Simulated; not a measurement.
# The potential across four layers of 2H-WTe₂

Four layers of 2H-WTe₂ between vacuum on both sides (PBE-D3(BJ), 18 × 18 k-points in the plane). The curve is the electrostatic potential energy of an electron, averaged over planes parallel to the surface; zero is the valence edge.

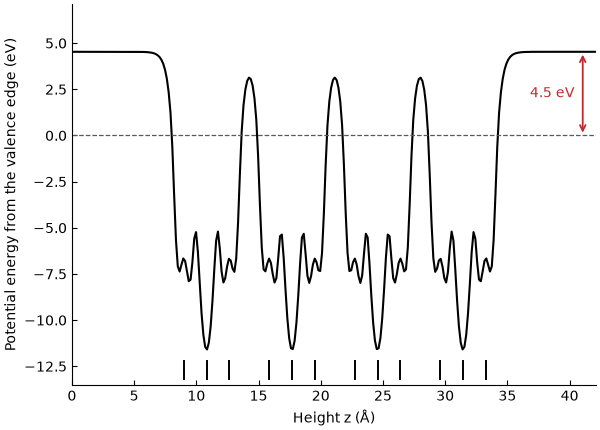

Away from the layers the potential is flat, and its height above the valence edge is the ionisation energy: 4.5 eV on both faces. The ticks at the foot mark the 12 atomic layers, 24.3 Å from the first to the last. Near the atoms the curve depends on how their cores are smoothed; only its flat parts count here. PBE puts the valence edge too high as a rule, so measured ionisation energies tend to be larger. The sheet is a model: the run doesn't tell whether it can be made.

Unless a measurement is named, the values are calculated.

Measured cost: 85 s on 4 threads of Intel Xeon Platinum 8375C at 2.90GHz (Ice Lake), shared host (SCF, bands and DOS, PBE-D3(BJ), Te2W, 12 atoms, k-mesh 18×18×1, cutoff 420 eV).
